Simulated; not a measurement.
## GaN$_{2}$H$_{5}$: geometry relaxation (part 2 of 2)

Continued. System: GaN$_{2}$H$_{5}$. Method: RHF/def2-SVP. The input holds or restrains some coordinates. It belongs to a series of runs on one base structure; here: pulled along the bonds that form and break, towards end B.

Geometry of the input (Å):
```
Ga 0.0000  0.0000  0.0000
H  1.0535  0.0000  1.4223
N  2.0931  0.0000  0.3944
H  2.5598  -0.9179  0.1426
H  2.5445  0.9179  0.1162
N  -1.6714  0.0000  -0.9650
H  -2.3403  -0.8164  -0.8664
H  -1.9204  0.8164  -1.5936
```

## Trajectory as extended XYZ, continued
```
8
Properties=species:S:1:pos:R:3:forces:R:3 step=5 energy=-55366.79510
Ga   -0.4724   -0.0091   -0.1483    1.8721  -0.0261   1.8109
H     1.7248    0.0036    1.4573    1.0030   0.0194  -1.4317
N     2.4824    0.0053    0.7621    0.8825  -0.0264   0.9522
H     2.5229   -0.8226    0.1900   -0.4128   0.1873   0.3734
H     2.5096    0.8200    0.1713   -0.4117  -0.1650   0.3875
N    -1.9048   -0.0105   -1.1470   -0.3911  -0.0307  -0.5850
H    -2.4825   -0.8126   -0.9515   -1.0696   0.8569  -1.1330
H    -2.0611    0.8259   -1.6833   -1.4723  -0.8154  -0.3743
8
Properties=species:S:1:pos:R:3:forces:R:3 step=6 energy=-55367.35281
Ga   -0.5171    0.0101    0.0396   -0.5598  -0.0088   0.0934
H     1.8476    0.0075    1.4943    1.0119   0.0100  -1.3154
N     2.5735    0.0050    0.7599    0.1391  -0.0572   0.7223
H     2.4798   -0.8136    0.1753   -0.1598   0.2088   0.3752
H     2.4777    0.8133    0.1633   -0.1635  -0.1602   0.3634
N    -1.8927   -0.0377   -1.2093    1.8006  -0.3225   1.1604
H    -2.5494   -0.7694   -1.0563   -0.9771   0.1944  -0.7016
H    -2.1006    0.7848   -1.7165   -1.0913   0.1355  -0.6976
8
Properties=species:S:1:pos:R:3:forces:R:3 step=7 energy=-55367.57381
Ga   -0.5496    0.0872    0.2211   -1.0220   0.0547  -0.1859
H     1.9215    0.0040    1.4995    0.8075  -0.0347  -1.0344
N     2.5836   -0.0231    0.7142    0.0686  -0.0328   0.9312
H     2.3451   -0.7985    0.1228   -0.0511  -0.0225   0.1006
H     2.4695    0.8158    0.1756   -0.0569   0.0547   0.0717
N    -1.8864    0.0044   -1.0985    0.4240  -0.0030   0.3068
H    -2.4910   -0.7979   -1.1886   -0.0283   0.2627  -0.2207
H    -2.0740    0.7080   -1.7955   -0.1418  -0.2791   0.0309
8
Properties=species:S:1:pos:R:3:forces:R:3 step=8 energy=-55367.61746
Ga   -0.6154    0.0724    0.3858   -0.7501   0.0286   0.1020
H     1.9416    0.0126    1.4807    0.6336  -0.0287  -0.8105
N     2.5305   -0.0131    0.6448    0.0309  -0.0030   0.8205
H     2.2368   -0.7994    0.0943    0.0226  -0.0227  -0.0063
H     2.3424    0.8216    0.1200    0.0153   0.0271  -0.0135
N    -1.7528   -0.0316   -1.0863    0.0691   0.1550  -0.0115
H    -2.4426   -0.7438   -1.2178   -0.1366  -0.3172   0.0176
H    -1.9217    0.6812   -1.7710    0.1151   0.1610  -0.0983
8
Properties=species:S:1:pos:R:3:forces:R:3 step=9 energy=-55367.61475 accepted=F
Ga   -0.6947    0.0951    0.5657   -0.7042   0.0240   0.0773
H     1.9597    0.0105    1.4584    0.4982  -0.0263  -0.6971
N     2.4790   -0.0127    0.5807   -0.2142  -0.0221   0.3042
H     2.1376   -0.8026    0.0487    0.1678   0.2360   0.1825
H     2.2408    0.8257    0.0692    0.1204  -0.2140   0.1452
N    -1.6928   -0.0083   -1.0064   -1.3285  -0.5534  -1.6764
H    -2.3587   -0.7664   -1.2783    1.1342   0.9936   0.7376
H    -1.7522    0.6586   -1.7877    0.3262  -0.4379   0.9267
8
Properties=species:S:1:pos:R:3:forces:R:3 step=10 energy=-55367.63976
Ga   -0.6591    0.0801    0.4715   -0.6963   0.0218   0.1332
H     1.9280    0.0126    1.4651    0.5957  -0.0179  -0.8097
N     2.4913   -0.0105    0.6123   -0.0310   0.0181   0.6780
H     2.1937   -0.8028    0.0695    0.0430   0.0323   0.0357
H     2.2885    0.8234    0.0874    0.0353  -0.0583   0.0535
N    -1.6906   -0.0407   -1.0760   -0.2848  -0.0746  -0.1311
H    -2.3989   -0.7473   -1.2215    0.2228   0.0800   0.0449
H    -1.8341    0.6851   -1.7579    0.1153  -0.0015  -0.0045
8
Properties=species:S:1:pos:R:3:forces:R:3 step=11 energy=-55367.66710
Ga   -0.7029    0.0911    0.5605   -0.7065   0.0182   0.0496
H     1.9210    0.0092    1.4493    0.5767  -0.0172  -0.8474
N     2.4494   -0.0102    0.5737   -0.0699   0.0083   0.7178
H     2.1389   -0.8030    0.0393    0.0386   0.0346   0.0246
H     2.2322    0.8264    0.0598    0.0330  -0.0506   0.0358
N    -1.6467   -0.0374   -1.0480   -0.1435  -0.0511  -0.0278
H    -2.3372   -0.7512   -1.2312    0.1756   0.0719   0.0378
H    -1.7359    0.6750   -1.7529    0.0961  -0.0141   0.0095
8
Properties=species:S:1:pos:R:3:forces:R:3 step=12 energy=-55367.70064
Ga   -0.7655    0.1070    0.6807   -0.6990   0.0167  -0.1043
H     1.9059    0.0042    1.4258    0.5830  -0.0246  -1.0194
N     2.3831   -0.0112    0.5175   -0.0915  -0.0018   0.9342
H     2.0576   -0.8027   -0.0075   -0.0037   0.0156  -0.0009
H     2.1581    0.8316    0.0205   -0.0017  -0.0115  -0.0053
N    -1.5912   -0.0263   -1.0006    0.0021   0.0947  -0.0760
H    -2.2387   -0.7626   -1.2424    0.1467   0.1130   0.0419
H    -1.5904    0.6600   -1.7435    0.0642  -0.2020   0.2297
8
Properties=species:S:1:pos:R:3:forces:R:3 step=13 energy=-55367.73469
Ga   -0.8381    0.1299    0.8128   -0.6127   0.0135  -0.2173
H     1.8758   -0.0044    1.3858    0.5373  -0.0256  -1.1094
N     2.2922   -0.0131    0.4464   -0.0755  -0.0076   1.0625
H     1.9406   -0.7980   -0.0698   -0.0403   0.0088  -0.0189
H     2.0571    0.8388   -0.0279   -0.0266   0.0068  -0.0286
N    -1.5045   -0.0191   -0.9415    0.0770   0.1697  -0.2025
H    -2.1082   -0.7705   -1.2448    0.1374   0.1494   0.0858
H    -1.3960    0.6362   -1.7103    0.0034  -0.3150   0.4284
8
Properties=species:S:1:pos:R:3:forces:R:3 step=14 energy=-55367.76127
Ga   -0.8990    0.1510    0.9223   -0.4942  -0.0148  -0.3667
H     1.8407   -0.0087    1.3387    0.4655  -0.0416  -1.0790
N     2.1951   -0.0182    0.3749   -0.1068  -0.0690   0.9851
H     1.7793   -0.7808   -0.1318   -0.0012   0.1128   0.0398
H     1.9611    0.8495   -0.0716   -0.0212  -0.0129  -0.0243
N    -1.3512   -0.0515   -0.9019   -0.0620   0.0722   0.0686
H    -1.9951   -0.7577   -1.2314    0.1605   0.1219   0.1158
H    -1.2122    0.6163   -1.6487    0.0594  -0.1687   0.2607
8
Properties=species:S:1:pos:R:3:forces:R:3 step=15 energy=-55367.78286
Ga   -0.9217    0.1440    0.9532   -0.4364   0.0000  -0.1089
H     1.8235   -0.0271    1.3100    0.4347  -0.0145  -1.0192
N     2.1553   -0.0155    0.3393   -0.1460  -0.0655   0.8885
H     1.6796   -0.7290   -0.1851    0.0285   0.0466   0.0408
H     1.9461    0.8785   -0.0666    0.0091   0.0213   0.0097
N    -1.3318   -0.0641   -0.8658    0.1136   0.1142   0.0355
H    -2.0023   -0.7282   -1.2187    0.0711   0.0921   0.0051
H    -1.0299    0.5413   -1.6158   -0.0747  -0.1941   0.1486
8
Properties=species:S:1:pos:R:3:forces:R:3 step=16 energy=-55367.79693
Ga   -0.9469    0.1638    0.9799   -0.3383   0.0242   0.0564
H     1.7995   -0.0687    1.2838    0.4139   0.0525  -0.9825
N     2.1155   -0.0057    0.3110   -0.0470  -0.1267   0.9649
H     1.6431   -0.6975   -0.2414   -0.0359   0.0495  -0.0211
H     1.9139    0.9101   -0.0450   -0.0290   0.0204  -0.0227
N    -1.2850   -0.0771   -0.8400   -0.0145  -0.0152  -0.0459
H    -2.0052   -0.6849   -1.1923    0.0005   0.0080   0.0260
H    -0.9161    0.4600   -1.6055    0.0503  -0.0127   0.0249
8
Properties=species:S:1:pos:R:3:forces:R:3 step=17 energy=-55367.80098
Ga   -0.9688    0.1553    1.0121   -0.2975   0.0442   0.0712
H     1.7851   -0.0993    1.2581    0.4087   0.0792  -1.0657
N     2.0784   -0.0023    0.2786   -0.2486  -0.0775   0.8019
H     1.5343   -0.6225   -0.3023    0.1235   0.2017   0.1531
H     1.9399    0.9523   -0.0156   -0.0040  -0.2186   0.0575
N    -1.2538   -0.0973   -0.8146    0.1185   0.1013  -0.5681
H    -2.0338   -0.6307   -1.1761    0.2253   0.1794   0.0564
H    -0.7625    0.3445   -1.5898   -0.3258  -0.3098   0.4936
8
Properties=species:S:1:pos:R:3:forces:R:3 step=18 energy=-55367.80706
Ga   -0.9858    0.1747    1.0372   -0.2632   0.0408   0.0553
H     1.7641   -0.1499    1.2219    0.4114   0.1529  -1.0693
N     2.0452    0.0109    0.2468   -0.1612  -0.0899   0.9549
H     1.4801   -0.5508   -0.3643    0.0225   0.0070   0.0449
H     1.9212    0.9841    0.0233    0.0005  -0.0984   0.0383
N    -1.2201   -0.1210   -0.7910    0.1292   0.0515  -0.5204
H    -2.0543   -0.5523   -1.1684    0.2776   0.1545   0.0493
H    -0.6315    0.2043   -1.5550   -0.4170  -0.2184   0.4471
8
Properties=species:S:1:pos:R:3:forces:R:3 step=19 energy=-55367.81539
Ga   -0.9790    0.1821    1.0333   -0.2741   0.0163   0.0092
H     1.7680   -0.1575    1.2185    0.4125   0.1727  -0.9687
N     2.0528    0.0226    0.2499   -0.1445  -0.1991   0.9400
H     1.5213   -0.5649   -0.3659    0.0005  -0.0014  -0.0056
H     1.8812    0.9871    0.0304   -0.0013   0.0050   0.0018
N    -1.2205   -0.1309   -0.7934   -0.0038   0.0097   0.0505
H    -2.0674   -0.5185   -1.1727   -0.0008  -0.0037  -0.0074
H    -0.6376    0.1799   -1.5496    0.0116   0.0005  -0.0199
```

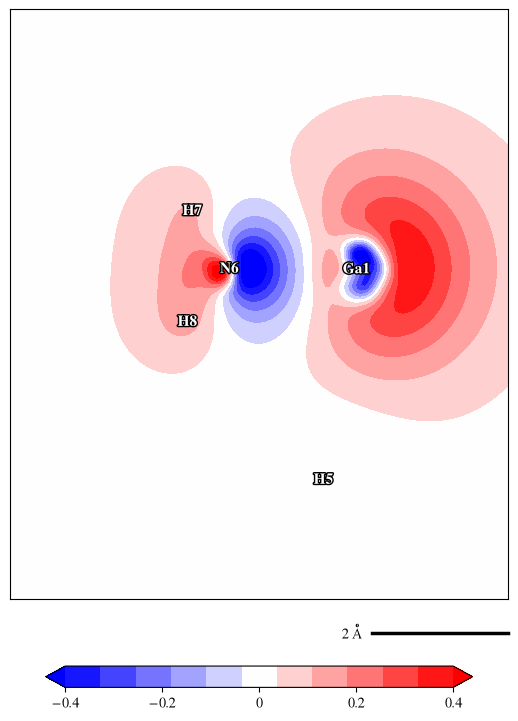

Fig. 1: The HOMO on the plane of atoms Ga1, N6 and H7 (values in Å⁻³ᐟ²; the overall sign is arbitrary). Its weight (Hirshfeld) is mainly on Ga1 (80 %) and N6 (10 %). Its energy is −8.46 eV.

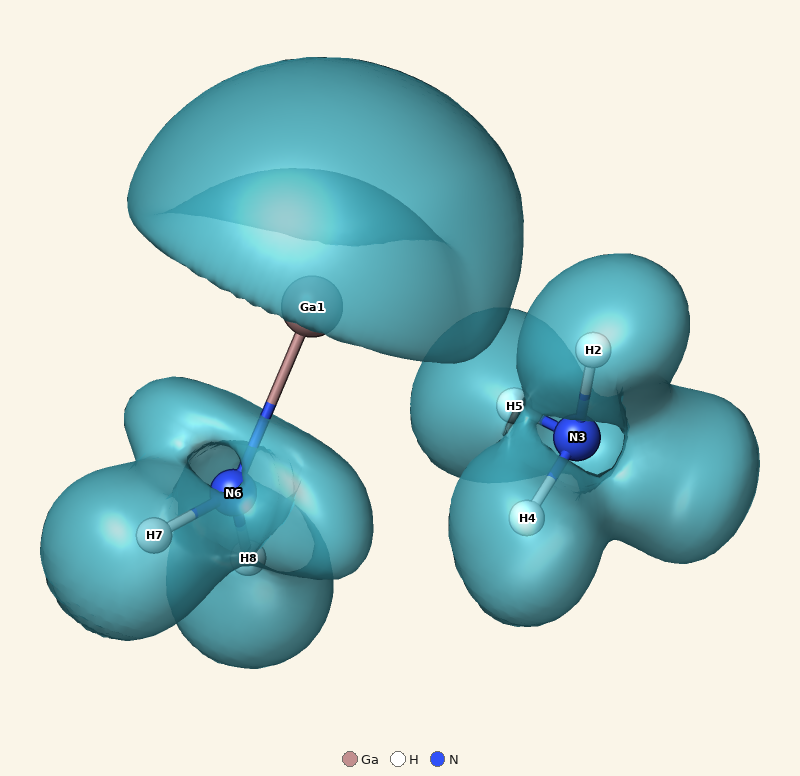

Fig. 2: Isosurface of the electron localisation function at 0.75 (cyan), seen at a tilt. Core shells and regions of very low density are left out. Profiles from the grid: Ga1···N3 (3.14 Å): the ELF is only about 0.05 between them. Ga–N (1.87 Å): the ELF peaks at about 0.90 in the valence shell of N, 0.6 Å from its nucleus, and is about 0.35 at the midpoint.

## Key numbers

- outcome: converged under the restraints of the input
- total energy: −55367.8154 eV
- mean-field energy: −55367.8154 eV
- largest force (length of the vector) at the end, held atoms and coordinates included: 1.067 eV/Å
- wall time: 25 s
- peak memory: 0.17 GiB

Hardware used: one thread of Intel Xeon Platinum 8488C (Sapphire Rapids). The host was shared, and the program was a development build.
